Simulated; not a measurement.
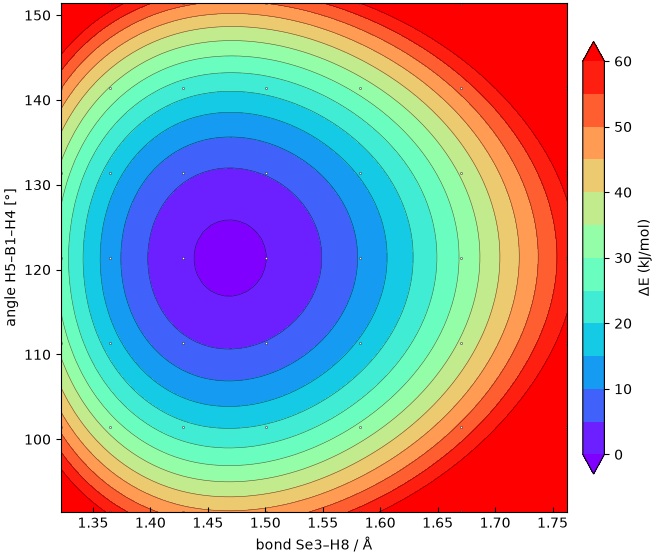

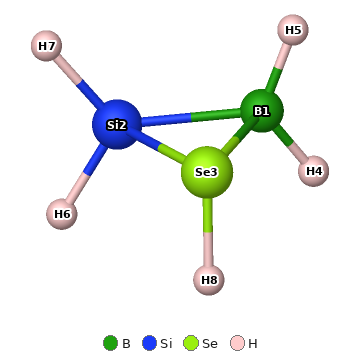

Energy landscape of BH5SeSi. 
- Two internal coordinates are moved rigidly from the geometry relaxed at PBE0-D4/def2-TZVP, all others fixed.
- Coordinates scanned: (1) bond Se3–H8; (2) angle H5–B1–H4.
- Grid: 7 × 7 points.
- Points are written as (first, second).
- Energies: kJ/mol, counted from the lowest grid point.
- Method: RKS PBE0-D4/def2-TZVPP.

In the figure: filled contours, dots at the grid points, one colour for all values above the top of the scale. Between grid points the surface is interpolated. The second picture is the structure at the lowest point.

### Where are the wells?

The lowest grid point is at (1.501 Å, 121.4°). It is the only kind of minimum in the scanned range. The highest grid point, (1.763 Å, 151.4°), lies 106 kJ/mol above the lowest. Round the minimum the two coordinates are nearly uncoupled.

Grid values (kJ/mol):

```tsv
angle H5–B1–H4 ↓, bond Se3–H8 →	1.322	1.365	1.428	1.501	1.582	1.670	1.763
151.4	79	63	51	50	60	79	106
141.4	50	35	23	22	32	52	79
131.4	34	18	6	5	16	36	63
121.4	28	12	1	0	10	30	58
111.4	33	18	6	5	16	36	63
101.4	49	33	22	21	31	51	79
91.4	74	59	47	47	57	77	104
```

The input of one point:

```yaml
crystal:
  periodic: [false, false, false]
  atoms:
    - {symbol: B, position_ang: [-0.815805, -0.053874, -0.795973]}
    - {symbol: Si, position_ang: [0.476037, 0.921801, 0.293706]}
    - {symbol: Se, position_ang: [0.712648, -1.438764, 0.015676]}
    - {symbol: H, position_ang: [-1.882713, -0.347207, -0.349556]}
    - {symbol: H, position_ang: [-0.613090, -0.050168, -1.975034]}
    - {symbol: H, position_ang: [0.364769, 1.163882, 1.753985]}
    - {symbol: H, position_ang: [1.726388, 1.525483, -0.229553]}
    - {symbol: H, position_ang: [0.017541, -1.727123, 1.314397]}
basis:
  gaussian: {orbitals: def2-TZVPP}
hamiltonian: {xc: pbe0, dispersion: d4}
output: {forces: true, orbitals: {seedname: orbitals}}
```

Cost: 49 timed runs behind this (PBE0-D4/def2-TZVPP; inputs of 8 atoms) needed 2.1 to 2.5 s of wall time each (median 2.3 s), on 2 threads (processor not recorded). The program was a development build.
